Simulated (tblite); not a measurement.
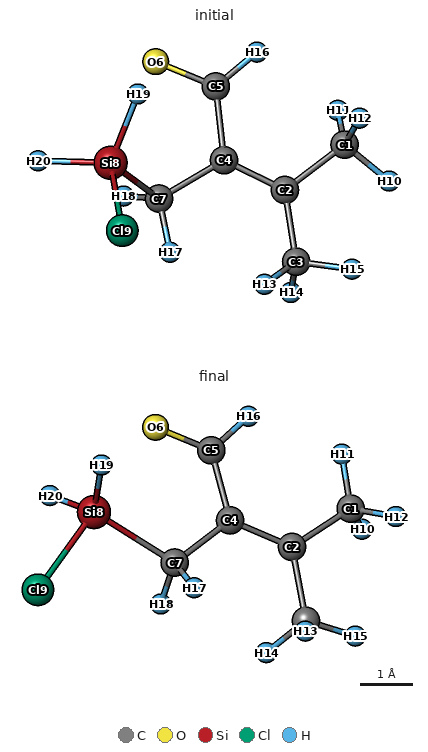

The structure of C6H11ClOSi before (top) and after (bottom) a relaxation, at one scale.

The picture is a ball-and-stick view, seen at a tilt.

These are results of GFN2-xTB geometry optimisation, gas phase in tblite, not measurements. 

**Summarise the run.**

The atom that moves furthest after the best rigid fit is Cl9 (1.97 Å). Largest moves by element: Cl 1.97 Å, H 1.49 Å, C 0.74 Å, O 0.70 Å, Si 0.54 Å. Among the contacts that change: O6–Si8 2.980 → 2.273 Å, C5–Si8 3.247 → 2.898 Å, C5–O6 1.272 → 1.220 Å, C1–H10 1.141 → 1.091 Å. Among the angles between lasting bonds that change: C1–C2–C4 116.0° → 125.9°, Cl9–Si8–H19 110.3° → 100.6°, C7–Si8–Cl9 108.1° → 99.0°. Among other motions, groups turn about C7–Si8 by about 70°, C4–C7 by about 55°, C1–C2 by about 50°. The energy falls by 19.9 kcal/mol in 164 geometry steps.

Timing: a run of the GFN2-xTB geometry optimisation behind this (20 atoms in its input) took 2.3 s of wall time on one thread of Intel Xeon at 2.7 GHz, with a peak memory of 0.18 GiB. The host was shared, so the time is rough.
